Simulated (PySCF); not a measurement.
## Electronic structure of C₅H₇NO₂Si (SMILES [H]/N=C(/CC#C[SiH3])C(=O)O) in real space

Input file:

```
{"job": {"kind": "nmr", "xc": "PBE0", "basis": "pcSseg-1"}, "charge": 0, "multiplicity": 1}
N     -1.886036    -1.485669    -1.129370
C     -1.373740    -1.056471    -0.065727
C     -0.078906    -1.613781     0.445771
C      0.943299    -0.588735     0.314612
C      1.765285     0.282500     0.187963
Si     3.048214     1.599602     0.022494
C     -1.967790     0.035854     0.797927
O     -1.701584     0.216528     1.956616
O     -2.865228     0.769847     0.129798
H     -2.750999    -1.029059    -1.411801
H      0.193317    -2.496027    -0.135634
H     -0.187416    -1.870411     1.503486
H      4.067289     1.136097    -0.922019
H      3.635446     1.842620     1.341767
H      2.389196     2.807289    -0.482072
H     -3.237945     1.458762     0.702264
```

Command:

```sh
OMP_NUM_THREADS=1 python probes_run.py task.json out
```

Geometry: GFN2-xTB.

These are results of PBE0/pcSseg-1, SCF density, gas phase, non-relativistic (PySCF 2.14.0), not measurements.

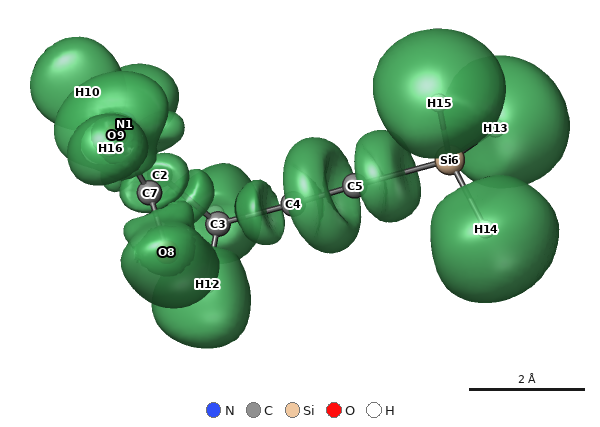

Figure 1. Isosurface of the electron localisation function at 0.75 (green), seen from one side. Only the valence region is drawn (cores and ρ < 0.01 e/Å³ removed).

### Describe the localisation domains.

At this value the surface marks out four regions between bonded C–C atoms (shared pairs), one region between bonded C–Si atoms (shared pairs), five regions around hydrogen nuclei, one region on O in which the atom's valence shell and bonds are merged, one joined region spread over several atoms (H, N), in which their bonds and any lone pairs are merged and one joined region spread over several atoms (H, O), in which their bonds and any lone pairs are merged.


C–O (1.20 Å): the ELF peaks at about 0.85 between the atoms (a multiple bond). C–C (1.20 Å): the ELF peaks at about 0.85 between the atoms (a multiple bond).

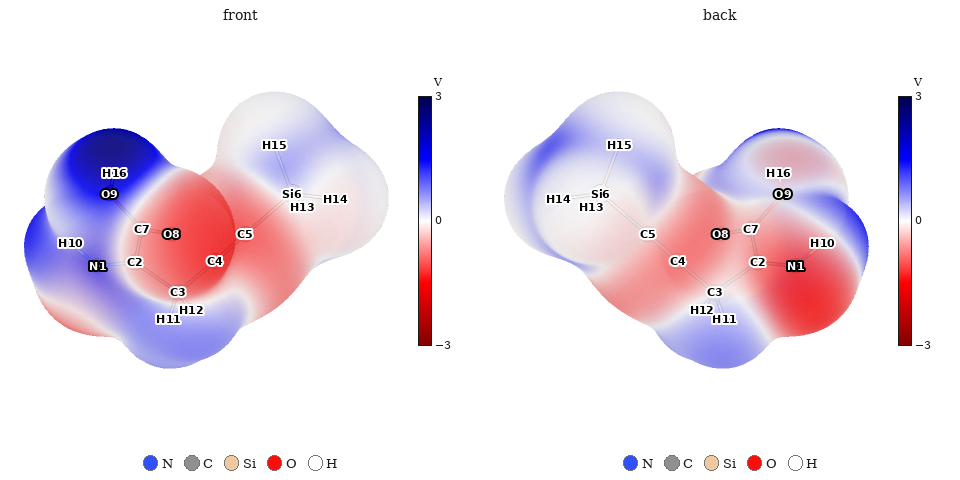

Figure 2. The molecular electrostatic potential painted on the density surface at 0.001 e/bohr³, seen from the front and from behind; the colour scale runs from red (negative) to blue (positive).

### Which sites attract a positive test charge, and which a negative one?

A positive charge is drawn to the negative regions and a negative charge to the positive ones. The most negative region (about −1.3 V) lies over N1, the most positive (about +2.4 V) over H16. N1 is a likely acceptor of a hydrogen bond.

### What dipole moment does the calculation give?

Its dipole moment is 1.88 D.

The PBE0/pcSseg-1 NMR shielding run behind this (16 atoms in its input) took 45 s of wall time on one thread of Arm Neoverse V1, with a peak memory of 0.85 GiB. The host was shared with other jobs.
